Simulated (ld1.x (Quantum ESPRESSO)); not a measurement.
**Changing the settings of a PAW potential for N**

One potential is built and tested. Then one design choice at a time is changed, to learn what it costs or gains.

Program: ld1.x (Quantum ESPRESSO) 7.5. Reference atom: Wu–Cohen, scalar-relativistic, spherical and spin-unpolarised. All values are calculated.

**1. The design**

Typed settings, in words:

```json
{"element": "nitrogen (N, Z = 7)", "type": "PAW", "frozen core": "[He]", "valence charge": "5", "reference configuration": "2s2 2p3", "partial waves": "2s (bound): rcut 0.90, rcutus 1.10 bohr; 2s channel at 1.8 Ry: rcut 0.90, rcutus 1.10 bohr; 2p (bound): rcut 0.95, rcutus 1.35 bohr; 2p channel at 1.65 Ry: rcut 0.95, rcutus 1.35 bohr; 3d channel at 0.05 Ry: rcut 1.15, rcutus 1.30 bohr", "local potential": "all-electron potential smoothed inside 0.90 bohr (lloc = -2)", "core correction": "Bessel-smoothed model core inside 1.15 bohr", "augmentation charge": "PSQ, inside the norm-conserving radii"}
```

The nodes and maxima of the atom's own shells, from an earlier all-electron run, set the scale for the radii.

All-electron outer shells of the reference configuration (Wu–Cohen, scalar-relativistic, ld1.x):

| shell | level (eV) | outermost node (bohr) | outermost maximum (bohr) |
| --- | --- | --- | --- |
| 1s | -383.97 | – | 0.15 |
| 2s | -18.47 | 0.32 | 1.02 |
| 2p | -7.05 | – | 0.97 |

**2. Generation of the first potential**

N.in

```
 &input
   title='N', zed=7., rel=1, dft='WC', iswitch=3,
   config='[He] 2s2 2p3 3d-2',
   nld=3, rlderiv=1.50, eminld=-3.0, emaxld=5.0, deld=0.02
 /
 &inputp
   pseudotype=3, lpaw=.true., tm=.true., lloc=-2, rcloc=0.90,
   nlcc=.true., new_core_ps=.true., rcore=1.15,
   which_augfun='PSQ', rmatch_augfun_nc=.true.,
   file_pseudopw='N.UPF', file_wfcaegen='ae.wfc', file_wfcncgen='nc.wfc', file_beta='beta', file_chi='chi', file_wfcusgen='us.wfc'
 /
5
2S  1  0   2.00   0.00  0.90  1.10  0.0
2S  1  0   0.00   1.80  0.90  1.10  0.0
2P  2  1   3.00   0.00  0.95  1.35  0.0
2P  2  1   0.00   1.65  0.95  1.35  0.0
3D  3  2  -2.00   0.05  1.15  1.30  0.0
 &test
   configts(1)='2s2 2p3'
 /
```

Started as:

```
$ ld1.x < N.in > N.out
```

Output in N.out (without the banner and most projector matrices):

```text
     Program LD1 v.7.5

     !!!!!!!!!!!!!!!!!!! WARNING !!!!!!!!!!!!!!!!!!!!!!!
     Message from routine ld1_readin:
     US requires at least two energies per channel 3D
     !!!!!!!!!!!!!!!!!!!!!!!!!!!!!!!!!!!!!!!!!!!!!!!!!!!
     --------------------------- All-electron run ----------------------------

     N
     scalar relativistic calculation

     atomic number is  7.00
     dft =WC   lsd =0 sic =0 latt =0  beta=0.20 tr2=1.0E-14
     Exchange-correlation= WC
                           (   1   4  11   4   0   0   0)
     mesh =1085 r(mesh) =  99.89202 a.u. xmin = -7.00 dx = 0.01250
     1 Ry =  13.60569312 eV, c = 137.03599908

     n l     nl                  e(Ry)          e(Ha)          e(eV)
     1 0     1S 1( 2.00)       -28.2216       -14.1108      -383.9750
     2 0     2S 1( 2.00)        -1.3577        -0.6789       -18.4726
     2 1     2P 1( 3.00)        -0.5185        -0.2593        -7.0547

     final scf error:  8.2E-15 reached in  20 iterations

     Etot =    -108.684523 Ry,     -54.342261 Ha,   -1478.728267 eV

     Ekin =     108.463712 Ry,      54.231856 Ha,    1475.723982 eV
     Encl =    -256.007419 Ry,    -128.003709 Ha,   -3483.158378 eV
     Eh   =      51.762669 Ry,      25.881334 Ha,     704.266987 eV
     Exc  =     -12.903485 Ry,      -6.451743 Ha,    -175.560858 eV

     normalization and overlap integrals

     s(1S/1S) =  1.000000  <r> =   0.2301  <r2> =    0.0716  r(max) =   0.1483
     s(2S/2S) =  1.000000  <r> =   1.3219  <r2> =    2.1220  r(max) =   1.0167
     s(2P/2P) =  1.000000  <r> =   1.4792  <r2> =    2.8961  r(max) =   0.9671

     ------------------------ End of All-electron run ------------------------

     --------------------- Generating PAW atomic setup --------------------

      Generating local potential from pseudized AE potential:
      Matching radius rcloc =   0.9000
      Enforcing V''(0)=0 (lloc=-2)

      Local pseudo, rcloc= 0.909 Estimated cut-off energy=    35.91 Ry

      Computing core charge for nlcc:

       r > 1.15 : true rho core
      Core charge pseudized with two Bessel functions
      Integrated core pseudo-charge :   0.02
      Wfc-us  2S rcutus= 1.110  Estimated cut-off energy=    36.78 Ry
      Wfc-us  2S rcutus= 1.110  Estimated cut-off energy=    44.60 Ry
      Wfc-us  2P rcutus= 1.355  Estimated cut-off energy=    41.84 Ry
      Wfc-us  2P rcutus= 1.355  Estimated cut-off energy=    55.66 Ry
      Wfc-us  3D rcutus= 1.289  Estimated cut-off energy=    61.11 Ry

     Required augmentation: PSQ   radius:    1.350000

     Q pseudized with Bessel functions
     Expected ecutrho=     420.4642 due to l1=  1   l2=  2

     Estimated PAW energy =  -27.375707 Ryd

     The PAW screened D coefficients
     1.43652     1.27474     0.00000     0.00000     0.00000
     1.27474     1.13865     0.00000     0.00000     0.00000
     0.00000     0.00000    -0.50985    -0.38131     0.00000
     0.00000     0.00000    -0.38131    -0.26115     0.00000
     0.00000     0.00000     0.00000     0.00000    -0.02352

     The PAW descreened D coefficients (US)
     0.74069     0.61052     0.00000     0.00000     0.00000
     0.61052     0.50354     0.00000     0.00000     0.00000
     0.00000     0.00000     0.21377     0.30007     0.00000
     0.00000     0.00000     0.30007     0.37572     0.00000
     0.00000     0.00000     0.00000     0.00000    -0.01528

     ------------------- End of pseudopotential generation -------------------

     [... the all-electron block is printed once more ...]


     Computing logarithmic derivative in   1.50736
     Computing logarithmic derivative in   1.50736
     Computing the partial wave expansion
     R is outside the sphere for l=    0 j= 0.00
     R is outside the sphere for l=    0 j= 0.00
     R is outside the sphere for l=    1 j= 0.00
     R is outside the sphere for l=    1 j= 0.00
     R is outside the sphere for l=    2 j= 0.00

     ---------------------- Testing the pseudopotential ----------------------

     N
     scalar relativistic calculation

     atomic number is  7.00   valence charge is  5.00
     dft = SLA  PW   WCX  PBC   lsd =0 sic =0 latt =0  beta=0.20 tr2=1.0E-14
     mesh =1085 r(mesh) =  99.89202 xmin = -7.00 dx = 0.01250

     n l     nl             e AE (Ry)        e PS (Ry)    De AE-PS (Ry)
     1 0     2S   1( 2.00)       -1.35771       -1.35773        0.00001
     2 1     2P   1( 3.00)       -0.51851       -0.51852        0.00000

     eps = 1.1E-16  iter =  4

     Etot =    -108.684523 Ry,     -54.342261 Ha,   -1478.728267 eV
     Etotps =   -27.375744 Ry,     -13.687872 Ha,    -372.465971 eV

     Ekin =      20.480352 Ry,      10.240176 Ha,     278.649380 eV
     Encl =     -51.302722 Ry,     -25.651361 Ha,    -698.009089 eV
     Ehrt =      16.350109 Ry,       8.175054 Ha,     222.454560 eV
     Ecxc =     -12.903482 Ry,      -6.451741 Ha,    -175.560822 eV
     (Ecc =      -0.008552 Ry,      -0.004276 Ha,      -0.116357 eV)

     ---------------------- End of pseudopotential test ----------------------
```

Run time: 1.9 s. Hardware: 1 thread, shared host. (Generation and the later configuration tests together.)

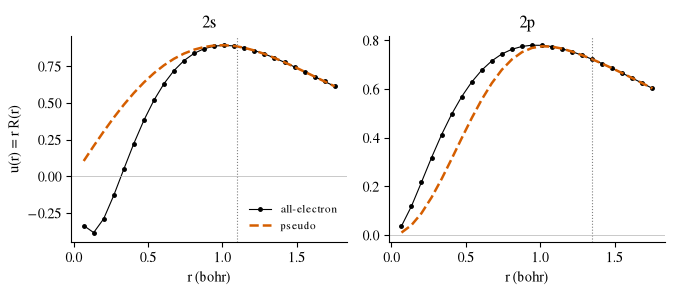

All-electron and pseudo partial waves (2s, 2p), with the matching radii dotted. The curves join 26 sampled radii.

**3. Transferability test**

N.test.in

```
 &input
   title='N', zed=7., rel=1, dft='WC', iswitch=2,
   config='[He] 2s2 2p3 3d-2'
 /
 &test
   file_pseudo='N.UPF', nconf=8,
   configts(1)='2s2 2p3',
   configts(2)='2s2 2p2',
   configts(3)='2s2 2p1',
   configts(4)='2s2 2p0',
   configts(5)='2s1 2p3',
   configts(6)='2s0 2p5',
   configts(7)='2s2 2p3.3',
   configts(8)='2s2 2p2.5'
 /
```

Started as:

```
$ ld1.x < N.test.in > N.test.out
```

N.test.out, the pseudopotential blocks:

```text
     ---------------------- Testing the pseudopotential ----------------------

     N
     scalar relativistic calculation

     atomic number is  7.00   valence charge is  5.00
     dft =SLA  PW   WCX  PBC   lsd =0 sic =0 latt =0  beta=0.20 tr2=1.0E-14
     mesh =1085 r(mesh) =  99.89202 xmin = -7.00 dx = 0.01250

     n l     nl             e AE (Ry)        e PS (Ry)    De AE-PS (Ry)
     1 0     2S   1( 2.00)       -1.35771       -1.35773        0.00001
     2 1     2P   1( 3.00)       -0.51851       -0.51852        0.00000

     eps = 1.1E-16  iter =  4

     Etot =    -108.684523 Ry,     -54.342262 Ha,   -1478.728267 eV
     Etotps =   -27.375744 Ry,     -13.687872 Ha,    -372.465971 eV

     Ekin =      20.480352 Ry,      10.240176 Ha,     278.649380 eV
     Encl =     -51.302722 Ry,     -25.651361 Ha,    -698.009089 eV
     Ehrt =      16.350109 Ry,       8.175054 Ha,     222.454560 eV
     Ecxc =     -12.903482 Ry,      -6.451741 Ha,    -175.560822 eV
     (Ecc =      -0.008552 Ry,      -0.004276 Ha,      -0.116357 eV)

     ---------------------- End of pseudopotential test ----------------------

     ---------------------- Testing the pseudopotential ----------------------

     N
     scalar relativistic calculation

     atomic number is  7.00   valence charge is  5.00
     dft =SLA  PW   WCX  PBC   lsd =0 sic =0 latt =0  beta=0.20 tr2=1.0E-14
     mesh =1085 r(mesh) =  99.89202 xmin = -7.00 dx = 0.01250

     n l     nl             e AE (Ry)        e PS (Ry)    De AE-PS (Ry)
     1 0     2S   1( 2.00)       -2.37833       -2.37836        0.00003
     2 1     2P   1( 2.00)       -1.51841       -1.51843        0.00002

     eps = 2.7E-15  iter =  7

     Etot =    -107.687814 Ry,     -53.843907 Ha,   -1465.167344 eV
     Etotps =   -26.378990 Ry,     -13.189495 Ha,    -358.904445 eV
     dEtot_ae =       0.996709 Ry
     dEtot_ps =       0.996754 Ry,   Delta E=      -0.000044 Ry

     Ekin =      19.517724 Ry,       9.758862 Ha,     265.552163 eV
     Encl =     -45.353726 Ry,     -22.676863 Ha,    -617.068881 eV
     Ehrt =      11.599811 Ry,       5.799905 Ha,     157.823463 eV
     Ecxc =     -12.142799 Ry,      -6.071399 Ha,    -165.211190 eV
     (Ecc =      -0.008552 Ry,      -0.004276 Ha,      -0.116357 eV)

     ---------------------- End of pseudopotential test ----------------------

     ---------------------- Testing the pseudopotential ----------------------

     N
     scalar relativistic calculation

     atomic number is  7.00   valence charge is  5.00
     dft =SLA  PW   WCX  PBC   lsd =0 sic =0 latt =0  beta=0.20 tr2=1.0E-14
     mesh =1085 r(mesh) =  99.89202 xmin = -7.00 dx = 0.01250

     n l     nl             e AE (Ry)        e PS (Ry)    De AE-PS (Ry)
     1 0     2S   1( 2.00)       -3.60516       -3.60537        0.00021
     2 1     2P   1( 1.00)       -2.75348       -2.75364        0.00016

     eps = 2.0E-16  iter =  9

     Etot =    -105.569732 Ry,     -52.784866 Ha,   -1436.349381 eV
     Etotps =   -24.260779 Ry,     -12.130390 Ha,    -330.084715 eV
     dEtot_ae =       3.114791 Ry
     dEtot_ps =       3.114965 Ry,   Delta E=      -0.000174 Ry

     Ekin =      17.382871 Ry,       8.691436 Ha,     236.506011 eV
     Encl =     -37.487815 Ry,     -18.743908 Ha,    -510.047711 eV
     Ehrt =       7.037948 Ry,       3.518974 Ha,      95.756163 eV
     Ecxc =     -11.193783 Ry,      -5.596892 Ha,    -152.299178 eV
     (Ecc =      -0.008552 Ry,      -0.004276 Ha,      -0.116357 eV)

     ---------------------- End of pseudopotential test ----------------------

     ---------------------- Testing the pseudopotential ----------------------

     N
     scalar relativistic calculation

     atomic number is  7.00   valence charge is  5.00
     dft =SLA  PW   WCX  PBC   lsd =0 sic =0 latt =0  beta=0.20 tr2=1.0E-14
     mesh =1085 r(mesh) =  99.89202 xmin = -7.00 dx = 0.01250

     n l     nl             e AE (Ry)        e PS (Ry)    De AE-PS (Ry)
     1 0     2S   1( 2.00)       -4.99581       -4.99676        0.00095
     2 1     2P   1( 0.00)       -4.18375       -4.18465        0.00090

     eps = 7.1E-15  iter = 11

     Etot =    -102.115791 Ry,     -51.057895 Ha,   -1389.356113 eV
     Etotps =   -20.806319 Ry,     -10.403160 Ha,    -283.084396 eV
     dEtot_ae =       6.568732 Ry
     dEtot_ps =       6.569425 Ry,   Delta E=      -0.000692 Ry

     Ekin =      13.824428 Ry,       6.912214 Ha,     188.090931 eV
     Encl =     -27.775036 Ry,     -13.887518 Ha,    -377.898618 eV
     Ehrt =       3.272347 Ry,       1.636173 Ha,      44.522548 eV
     Ecxc =     -10.128059 Ry,      -5.064029 Ha,    -137.799257 eV
     (Ecc =      -0.008552 Ry,      -0.004276 Ha,      -0.116357 eV)

     ---------------------- End of pseudopotential test ----------------------

     ---------------------- Testing the pseudopotential ----------------------

     N
     scalar relativistic calculation

     atomic number is  7.00   valence charge is  5.00
     dft =SLA  PW   WCX  PBC   lsd =0 sic =0 latt =0  beta=0.20 tr2=1.0E-14
     mesh =1085 r(mesh) =  99.89202 xmin = -7.00 dx = 0.01250

     n l     nl             e AE (Ry)        e PS (Ry)    De AE-PS (Ry)
     1 0     2S   1( 1.00)       -2.38659       -2.38671        0.00012
     2 1     2P   1( 3.00)       -1.52589       -1.52593        0.00004

     eps = 4.6E-15  iter =  9

     Etot =    -106.827516 Ry,     -53.413758 Ha,   -1453.462404 eV
     Etotps =   -25.518646 Ry,     -12.759323 Ha,    -347.198862 eV
     dEtot_ae =       1.857007 Ry
     dEtot_ps =       1.857098 Ry,   Delta E=      -0.000092 Ry

     Ekin =      18.562066 Ry,       9.281033 Ha,     252.549779 eV
     Encl =     -43.593417 Ry,     -21.796708 Ha,    -593.118654 eV
     Ehrt =      11.554137 Ry,       5.777068 Ha,     157.202036 eV
     Ecxc =     -12.041432 Ry,      -6.020716 Ha,    -163.832023 eV
     (Ecc =      -0.008552 Ry,      -0.004276 Ha,      -0.116357 eV)

     ---------------------- End of pseudopotential test ----------------------

     ---------------------- Testing the pseudopotential ----------------------

     N
     scalar relativistic calculation

     atomic number is  7.00   valence charge is  5.00
     dft =SLA  PW   WCX  PBC   lsd =0 sic =0 latt =0  beta=0.20 tr2=1.0E-14
     mesh =1085 r(mesh) =  99.89202 xmin = -7.00 dx = 0.01250

     n l     nl             e AE (Ry)        e PS (Ry)    De AE-PS (Ry)
     1 0     2S   1( 0.00)       -1.42063       -1.42077        0.00014
     2 1     2P   1( 5.00)       -0.57787       -0.57788        0.00001

     eps = 7.6E-15  iter = 11

     Etot =    -107.002539 Ry,     -53.501269 Ha,   -1455.843707 eV
     Etotps =   -25.693616 Ry,     -12.846808 Ha,    -349.579448 eV
     dEtot_ae =       1.681984 Ry
     dEtot_ps =       1.682128 Ry,   Delta E=      -0.000144 Ry

     Ekin =      18.617053 Ry,       9.308527 Ha,     253.297912 eV
     Encl =     -47.658404 Ry,     -23.829202 Ha,    -648.425616 eV
     Ehrt =      16.013515 Ry,       8.006757 Ha,     217.874967 eV
     Ecxc =     -12.665780 Ry,      -6.332890 Ha,    -172.326712 eV
     (Ecc =      -0.008552 Ry,      -0.004276 Ha,      -0.116357 eV)

     ---------------------- End of pseudopotential test ----------------------

     ---------------------- Testing the pseudopotential ----------------------

     N
     scalar relativistic calculation

     atomic number is  7.00   valence charge is  5.00
     dft =SLA  PW   WCX  PBC   lsd =0 sic =0 latt =0  beta=0.20 tr2=1.0E-14
     mesh =1085 r(mesh) =  99.89202 xmin = -7.00 dx = 0.01250

     n l     nl             e AE (Ry)        e PS (Ry)    De AE-PS (Ry)
     1 0     2S   1( 2.00)       -1.10291       -1.10292        0.00002
     2 1     2P   1( 3.30)       -0.27412       -0.27412        0.00000

     eps = 4.0E-16  iter =  6

     Etot =    -108.802667 Ry,     -54.401333 Ha,   -1480.335696 eV
     Etotps =   -27.493896 Ry,     -13.746948 Ha,    -374.073509 eV
     dEtot_ae =      -0.118144 Ry
     dEtot_ps =      -0.118152 Ry,   Delta E=       0.000008 Ry

     Ekin =      20.583730 Ry,      10.291865 Ha,     280.055909 eV
     Encl =     -52.680957 Ry,     -26.340478 Ha,    -716.760933 eV
     Ehrt =      17.684445 Ry,       8.842222 Ha,     240.609130 eV
     Ecxc =     -13.081113 Ry,      -6.540557 Ha,    -177.977615 eV
     (Ecc =      -0.008552 Ry,      -0.004276 Ha,      -0.116357 eV)

     ---------------------- End of pseudopotential test ----------------------

     ---------------------- Testing the pseudopotential ----------------------

     N
     scalar relativistic calculation

     atomic number is  7.00   valence charge is  5.00
     dft =SLA  PW   WCX  PBC   lsd =0 sic =0 latt =0  beta=0.20 tr2=1.0E-14
     mesh =1085 r(mesh) =  99.89202 xmin = -7.00 dx = 0.01250

     n l     nl             e AE (Ry)        e PS (Ry)    De AE-PS (Ry)
     1 0     2S   1( 2.00)       -1.83866       -1.83868        0.00001
     2 1     2P   1( 2.50)       -0.98592       -0.98592        0.00001

     eps = 1.2E-15  iter =  7

     Etot =    -108.311333 Ry,     -54.155666 Ha,   -1473.650757 eV
     Etotps =   -27.002535 Ry,     -13.501268 Ha,    -367.388211 eV
     dEtot_ae =       0.373190 Ry
     dEtot_ps =       0.373208 Ry,   Delta E=      -0.000018 Ry

     Ekin =      20.128429 Ry,      10.064215 Ha,     273.861230 eV
     Encl =     -48.576869 Ry,     -24.288435 Ha,    -660.921973 eV
     Ehrt =      13.997539 Ry,       6.998769 Ha,     190.446217 eV
     Ecxc =     -12.551634 Ry,      -6.275817 Ha,    -170.773685 eV
     (Ecc =      -0.008552 Ry,      -0.004276 Ha,      -0.116357 eV)

     ---------------------- End of pseudopotential test ----------------------
```

Excitation and ionisation energies from 2s2 2p3, with the error of the potential. The frozen-core shift comes from a second all-electron run, not shown, with the core orbitals held at their reference shape; it is that run's ΔE less the relaxed one.

| valence configuration | charge | ΔE all-electron (eV) | error AE − PS (meV) | frozen-core shift (meV) |
| --- | --- | --- | --- | --- |
| 2s2 2p2 | +1 | 13.561 | -0.6 | +0.2 |
| 2s2 2p1 | +2 | 42.379 | -2.4 | +2.4 |
| 2s2 2p0 | +3 | 89.372 | -9.4 | +14 |
| 2s1 2p3 | +1 | 25.266 | -1.3 | +0.6 |
| 2s0 2p5 | 0 | 22.885 | -2.0 | +1.6 |
| 2s2 2p3.3 | -0.3 | -1.607 | +0.1 | 0.0 |
| 2s2 2p2.5 | +0.5 | 5.078 | -0.2 | 0.0 |

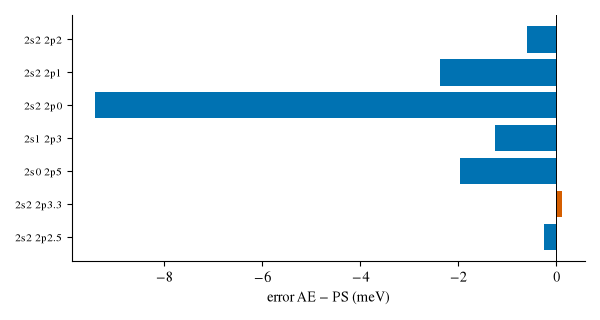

Error of the potential in each test configuration.

**4. Does it scatter like the atom?**

Taken from the files of the generation run. The phase is arctan(r·u′/u) with u = r·R, unwrapped, with energies in Ry. A pole is an energy at which the radial function vanishes at the test radius. The pseudo phase is shifted by a multiple of π to meet the all-electron one at the reference energy. Levels narrower than the energy grid can be missing from the poles. The last column is the largest difference on the grid between −1 and +1 Ry.

| channel | radius (bohr) | reference (Ry) | poles AE | poles PS | window around the reference with phases within 0.05 rad (Ry) | largest difference near zero (rad) |
| --- | --- | --- | --- | --- | --- | --- |
| s | 1.51 | -1.36 | 1.19 | 1.19 | the whole range | 0.000 |
| p | 1.51 | -0.52 | 1.55 | 1.55 | the whole range | 0.000 |
| d | 1.51 | 0.05 | none | none | the whole range | 0.000 |

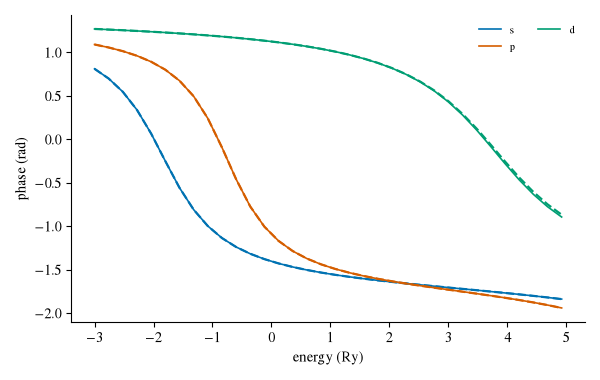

All-electron (solid) and pseudo (dashed) phases against energy.

**5. Cutoff and ghost test in a Bessel basis**

This step uses the generator's waves and projectors in a separate script. Basis: spherical Bessel functions vanishing at 20 bohr, q² up to the cutoff; potential fixed at the reference.

All-electron valence levels (Ry): 2s -1.3577, 2p -0.5185. The lowest levels of each channel (Ry) by cutoff; the last column sums, over occupied levels, occupation times the distance from the level at 400 Ry. A positive value at high cutoff is not a bound level.

| cutoff (Ry) | s #1 | p #1 | d #1 | f #1 | Σ f·Δε (mRy) |
| --- | --- | --- | --- | --- | --- |
| 8 | -1.3356 | -0.1575 | 0.0770 | 0.1195 | 1127.4 |
| 12 | -1.3548 | -0.2770 | 0.0770 | 0.1195 | 730.4 |
| 15 | -1.3568 | -0.3657 | 0.0770 | 0.1195 | 460.4 |
| 21 | -1.3575 | -0.4553 | 0.0770 | 0.1195 | 190.0 |
| 30 | -1.3575 | -0.5105 | 0.0770 | 0.1195 | 24.5 |
| 35 | -1.3575 | -0.5166 | 0.0770 | 0.1195 | 6.1 |
| 40 | -1.3576 | -0.5179 | 0.0770 | 0.1195 | 2.3 |
| 45 | -1.3576 | -0.5183 | 0.0770 | 0.1195 | 0.9 |
| 55 | -1.3577 | -0.5183 | 0.0770 | 0.1195 | 0.7 |
| 400 | -1.3577 | -0.5185 | 0.0770 | 0.1195 | 0.0 |

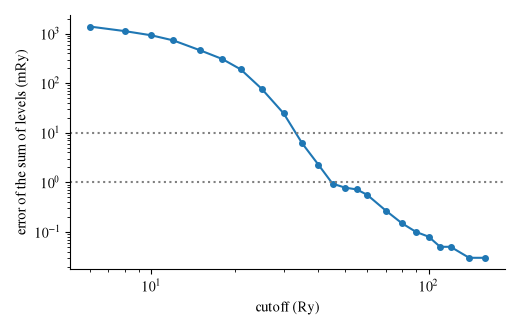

Occupation-weighted error of the valence levels against the cutoff; the dotted lines mark 10 and 1 mRy.

The sum stays within 10 mRy from 35 Ry and within 1 mRy from 45 Ry. The sum leaves out empty levels, which can need more. Ghost test: no level below the all-electron spectrum of its channel (s, p, d, f tested).

[end of part 1 of 2]
